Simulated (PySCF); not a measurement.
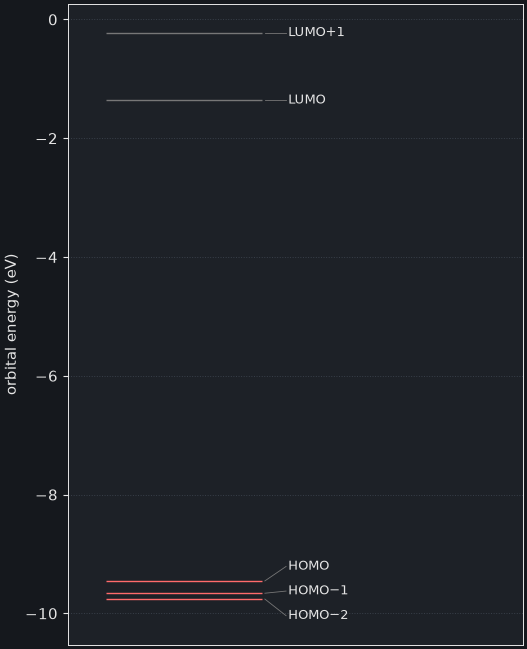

Kohn-Sham orbital energies near the frontier, CAM-B3LYP/def2-SVPD in PySCF 2.14.0, at a GFN2-xTB geometry (no frequency check), isolated molecule; empty levels in grey, levels within 0.03 eV side by side.

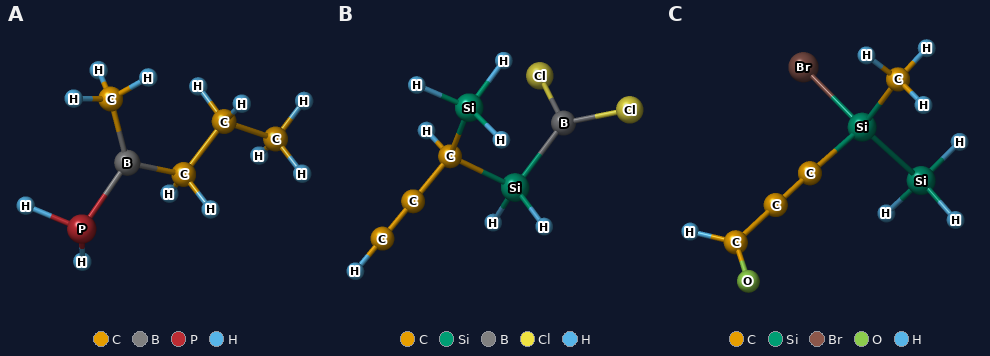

Which molecule has this level scheme? The candidates are drawn in the second picture.

Answer. Structure C, C₄H₇BrOSi₂, SMILES C[Si@]([SiH3])(Br)C#CC=O. HOMO −9.45 eV, LUMO −1.36 eV, separation 8.09 eV.

Caveats: the tight-binding geometry is rougher than a DFT one and adds to the error; spin-orbit coupling is left out, and with Br it can shift these levels and split any degenerate set; empty levels above zero depend strongly on the basis.

Cost: 3 timed runs behind this (TDDFT CAM-B3LYP/def2-SVPD; inputs of 15 to 18 atoms) needed 68 s to 1.8 min of wall time each, on one thread of Arm Neoverse N1 or Arm Neoverse V2. The hosts were shared, so the times are rough.
